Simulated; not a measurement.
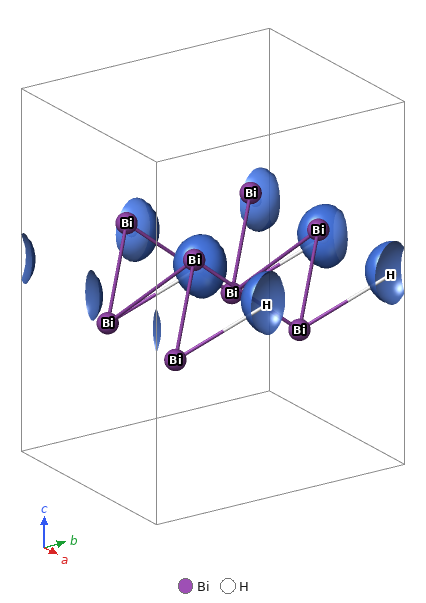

The picture shows: Bi2H (slab). Isosurface of the electron localisation function at 0.85 (blue), seen slightly off an axis. Only the valence region is drawn (cores and ρ < 0.01 e/Å³ removed). Sticks mark near contacts.

Not relaxed (largest force 0.4 eV/Å); the program warned that a starting moment wasn't kept; spin-polarised, but the moments vanished.

Level of theory: DFT PBE+D3(BJ), scalar-relativistic, plane waves, PAW.

Core electrons are frozen (PAW), so the fields are smoothed inside the atomic spheres.

```
Bi H
1.0
     4.27902    0.00000    0.00000
    -2.13951    3.70574    0.00000
     0.00000    0.00000   17.24715
Bi H
2 1
Direct
  0.33333 0.66667 0.33322
  0.66667 0.33333 0.23192
  0.00000 0.88889 0.29789
```

### Where are the electrons localised?

The ELF exceeds this value in one region around a hydrogen nucleus, counted in one cell of 3 atoms. Counts are for one cell; the picture repeats the cell along the surface.

Values along the shortest contacts:
Bi–H (2.16 Å): the ELF climbs to about 1 towards the hydrogen. Bi–Bi (3.03 Å): the ELF is about 0.45 at the midpoint.

The PBE+D3(BJ) relaxation behind this (3 atoms in its input) needed 38 s of wall time on one thread of Intel Xeon 6975P-C (Granite Rapids), with a peak memory of 0.58 GiB. Launch command: `dft run input.yaml --threads 1 --pin off --max-ram 3072MiB --backend cpu --events-out ev --progress --plain --runs-dir out`. The host was shared, so the time is rough. The program was a development build.
